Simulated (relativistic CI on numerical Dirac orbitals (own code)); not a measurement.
# Run report: Ru³⁺, relativistic CI calculation

Ru³⁺. Computed at this level: Dirac-Coulomb-Breit CI, KLI orbitals optimised for each configuration, model QED (radiative potential, 1s self-energy scaled to tabulated hydrogen-like ionisation energies), valence Slater integrals scaled by 0.9, one configuration in a parametric crystal field (relativistic CI on numerical Dirac orbitals, in-house).

Key numbers:

```tsv
quantity	value
outcome	converged
levels computed	126
hardware	1 CPU thread, shared host
```

Input file:
```
atom Ru  Z=44  charge=3  electrons=41
nucleus A=102  rms_radius_fm=4.4809
hamiltonian dirac-coulomb  breit=on  qed=on  c_scale=1
orbitals kli  potential=per-configuration
slater_scale 0.9
correlation none
mixing on
configurations
  [Kr] 4d5
end
crystal_field D4h 10Dq=32800 Ds=2180 Dt=740
```

The program writes its results to a structured record and prints no log; tables and figures of this report are taken from that record.

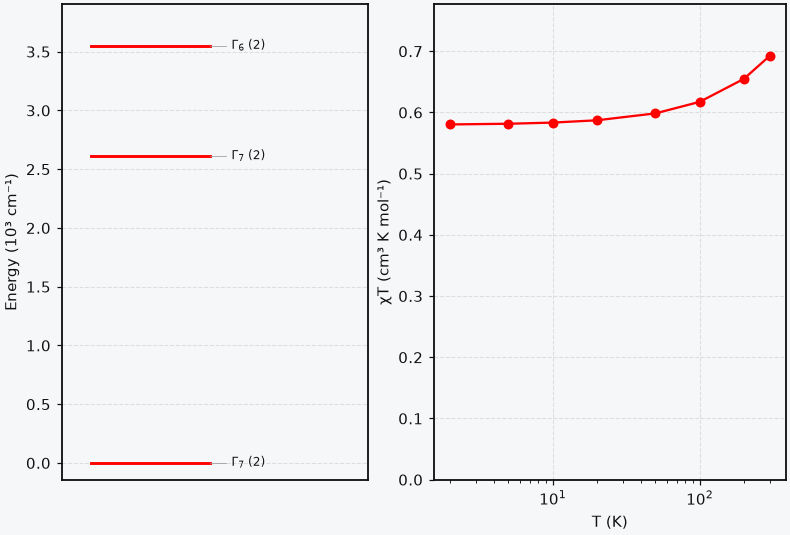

**Figure 1.** Ru³⁺ (4d⁵) in a field of D4h symmetry with 10Dq = 32,800, Ds = 2,180, Dt = 740 cm⁻¹. Labels give the double-group representation and, in brackets, the degeneracy; the lowest 3 of 126 levels are drawn. One open-shell configuration in a parametric field without covalency; powder susceptibility by Van Vleck's formula. The ground level is Γ₇, a Kramers doublet, with total spin S = 0.53 (from expectation values); its principal g values, for an effective spin of 1/2, are 0.78, 2.99 and 2.99. The next level lies at 2,610 cm⁻¹ (Γ₇). The field lowers the ground state by 16,400 cm⁻¹ against the free ion. χT is 0.580 cm³ K mol⁻¹ at 2 K, 0.599 at 50 K and 0.693 at 300 K, an effective moment of 2.35 μB at room temperature.
